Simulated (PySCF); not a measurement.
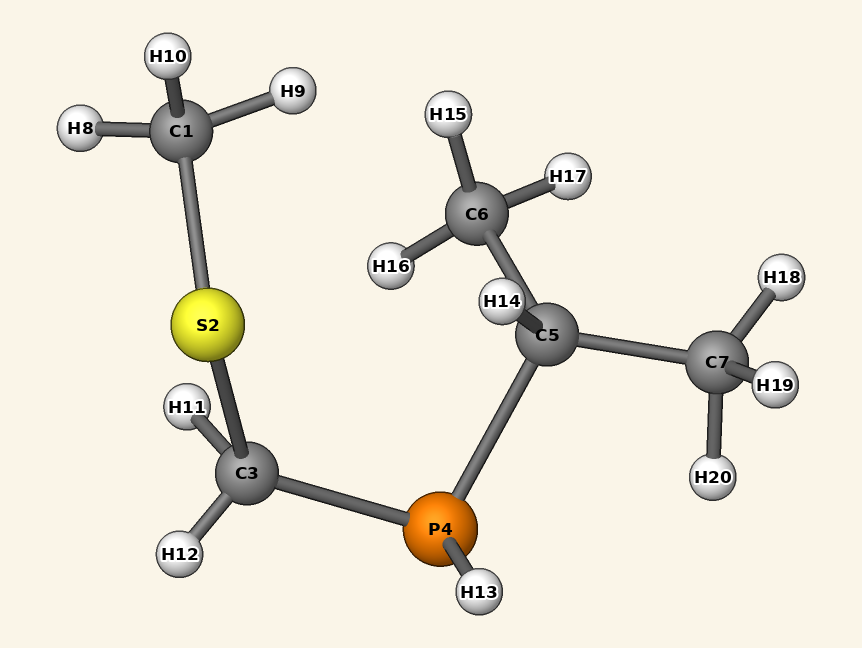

The questions are on isotropic NMR shieldings of the H atoms. Geometry: a frame of a GFN2-xTB molecular-dynamics simulation, not a minimum. Level of theory: GIAO PBE0/pcSseg-1 NMR shielding, non-relativistic, gas phase (PySCF 2.14.0).

List the isotropic NMR shieldings of the H atoms.

```csv
atom,σ (ppm)
H8,28.86
H9,27.99
H10,30.26
H11,27.63
H12,31.74
H13,28.57
H14,27.50
H15,29.68
H16,29.43
H17,31.68
H18,30.53
H19,28.83
H20,29.22
```

Time and hardware: the PBE0/pcSseg-1 NMR shielding run behind this (20 atoms in its input) took 89 s on one thread (processor not recorded).
